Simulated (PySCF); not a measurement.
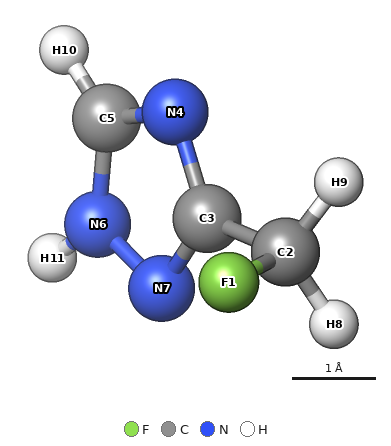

**Figure 1.** The structure (ball-and-stick view, seen at a tilt; atoms are numbered from 1 in the order of the input). Bond lengths as drawn: C–C 1.49 Å, C–F 1.38 Å, C–H 1.07 to 1.09 Å, C–N 1.31 to 1.35 Å, H–N 1.01 Å and N–N 1.33 Å.

Run report: C₃H₄FN₃, spin–spin coupling calculation

C₃H₄FN₃, SMILES FCc1nc[nH]n1, computed with B3LYP/pcSseg-1 indirect spin-spin coupling, non-relativistic, gas phase (PySCF 2.14.0).

The geometry comes from this level: GFN2-xTB. It belongs to a series of runs on one base structure; here: B3LYP/pcSseg-1; aux def2-qzvpp-jkfit. Figures and captions count atoms from 1; the log counts them from 0 in places.

Input file
```
{"job": {"kind": "j", "xc": "B3LYP", "basis": "pcSseg-1", "scf": {"aux": "def2-qzvpp-jkfit"}}, "charge": 0, "multiplicity": 1}
F     -2.402704     0.637398     0.887428
C     -1.828242    -0.166964    -0.070432
C     -0.346018    -0.041535    -0.044027
N      0.451760    -0.865941     0.676337
C      1.657209    -0.420304     0.440926
N      1.597102     0.633976    -0.395777
N      0.322682     0.876761    -0.708716
H     -2.223547     0.160484    -1.036298
H     -2.120896    -1.195260     0.159495
H      2.563913    -0.823188     0.841325
H      2.334165     1.207242    -0.776224
```

The first line tells a small driver script what to run in PySCF; the rest is the geometry in Å.

Run as:
```bash
OMP_NUM_THREADS=1 python <driver script> task.json out
```

Log
```
final grid: 99696 points
cycle   1  E = -380.6941529821  dE =  1.352e+00  |g| = 6.106e-01  |ddm| = 3.121e+00
cycle   2  E = -380.5798492485  dE =  1.143e-01  |g| = 1.012e+00  |ddm| = 1.223e+00
cycle   3  E = -380.7635197646  dE = -1.837e-01  |g| = 1.141e-01  |ddm| = 7.474e-01
cycle   4  E = -380.7649250440  dE = -1.405e-03  |g| = 7.638e-02  |ddm| = 1.140e-01
cycle   5  E = -380.7660966984  dE = -1.172e-03  |g| = 1.427e-02  |ddm| = 6.008e-02
cycle   6  E = -380.7661321987  dE = -3.550e-05  |g| = 7.404e-03  |ddm| = 1.471e-02
cycle   7  E = -380.7661434729  dE = -1.127e-05  |g| = 1.648e-03  |ddm| = 6.294e-03
cycle   8  E = -380.7661440497  dE = -5.768e-07  |g| = 2.629e-04  |ddm| = 1.399e-03
cycle   9  E = -380.7661440619  dE = -1.225e-08  |g| = 1.285e-04  |ddm| = 2.593e-04
cycle  10  E = -380.7661440650  dE = -3.091e-09  |g| = 3.629e-05  |ddm| = 1.008e-04
cycle  11  E = -380.7661440653  dE = -2.382e-10  |g| = 1.295e-05  |ddm| = 3.356e-05
converged SCF energy = -380.7661440653

Indirect spin-spin couplings (Hz)
  i      j    bonds     total        FC       PSO       DSO        SD
  0 F    1 C    1   -169.347  -223.626    31.845     0.762    21.672
  0 F    2 C    2     16.295    18.425    -2.627     0.166     0.331
  0 F    3 N    3     -0.614    -1.511     0.656     0.035     0.206
  0 F    4 C    4     -1.928    -1.536     0.074    -0.262    -0.205
  0 F    5 N    4     -1.056    -1.630     0.463     0.103     0.008
  0 F    6 N    3     -3.639    -4.176     0.585     0.026    -0.074
  0 F    7 H    2     54.761    49.288    10.067    -1.120    -3.475
  0 F    8 H    2     53.315    47.755    10.156    -1.125    -3.471
  0 F    9 H    5      0.238     0.412     1.077    -1.109    -0.142
  0 F   10 H    5     -1.656    -1.348     1.047    -1.246    -0.108
  1 C    2 C    1     81.173    82.145    -1.316     0.344         -
  1 C    3 N    2     -7.815    -7.852     0.091    -0.008    -0.046
  1 C    4 C    3      4.481     4.458     0.113    -0.089         -
  1 C    5 N    3     -2.015    -1.932    -0.076     0.036    -0.042
  1 C    6 N    2     -8.119    -8.170     0.085    -0.007    -0.027
  1 C    7 H    1    165.047   164.100    -0.119     1.066         -
  1 C    8 H    1    167.975   167.071    -0.162     1.066         -
  1 C    9 H    4     -0.288    -0.226     0.324    -0.386         -
  2 C    3 N    1     -5.433    -9.753     4.848    -0.128    -0.400
  2 C    4 C    2     -4.156    -3.986    -0.191     0.022         -
  2 C    5 N    2     -2.360    -1.818     0.047    -0.010    -0.580
  2 C    6 N    1    -10.281   -15.671     6.712    -0.125    -1.196
  2 C    7 H    2     -2.114    -1.970    -0.267     0.124         -
  2 C    8 H    2     -2.148    -2.018    -0.268     0.138         -
  2 C    9 H    3     10.468    10.795     0.314    -0.641         -
  2 C   10 H    3     10.015    10.236     0.594    -0.816         -
  3 N    4 C    1    -11.860   -16.535     5.633    -0.102    -0.856
  3 N    5 N    2     -0.384    -0.011    -0.496    -0.005     0.128
  3 N    6 N    2     -1.899    -0.942    -0.735    -0.010    -0.212
  3 N    7 H    3     -3.459    -3.531    -0.081     0.163    -0.011
  3 N    8 H    3     -0.846    -0.937     0.184    -0.086    -0.007
  3 N    9 H    2     -8.963    -9.698     0.569     0.194    -0.028
  3 N   10 H    3      0.588     0.192     0.015     0.350     0.030
  4 C    5 N    1    -18.277   -21.939     4.262    -0.122    -0.478
  4 C    6 N    2     -1.128    -1.562     1.273     0.020    -0.859
  4 C    7 H    4      0.799     0.951     0.248    -0.400         -
  4 C    8 H    4     -0.411    -0.379     0.291    -0.323         -
  4 C    9 H    1    195.506   194.362     0.061     1.083         -
  4 C   10 H    2      9.524    10.700    -0.428    -0.748         -
  5 N    6 N    1     -8.521    -5.821    -2.678     0.046    -0.068
  5 N    8 H    4     -0.638    -0.726    -0.089     0.158     0.018
  5 N    9 H    2     -7.173    -7.760     0.446     0.155    -0.014
  5 N   10 H    1   -102.012   -99.755    -1.465    -0.443    -0.348
  6 N    7 H    3     -0.808    -0.921     0.188    -0.075    -0.000
  6 N    8 H    3     -3.953    -4.021    -0.113     0.174     0.007
  6 N    9 H    3      1.181     0.812     0.107     0.294    -0.032
  6 N   10 H    2     -7.883    -8.770     0.649     0.241    -0.004
  7 H    8 H    2     -7.942    -7.759     2.111    -2.295         -
  7 H   10 H    5     -0.190     0.013     1.164    -1.367         -
  9 H   10 H    3     -0.691    -0.312     1.046    -1.425         -
```

Results in brief

| quantity | value |
| --- | --- |
| outcome | converged |
| total energy | −380.766144 hartree |
| HOMO | −7.89 eV |
| LUMO | −0.47 eV |
| dipole moment | 4.06 D |
| hardware | 1 CPU thread, shared host |
| wall time | 28 s |
| peak memory | 0.7 GiB |

Settings chosen away from the usual ones: B3LYP/pcSseg-1; aux def2-qzvpp-jkfit.

Hardware used: one thread of Intel Xeon at 2.7 GHz. The machine was shared with other jobs.
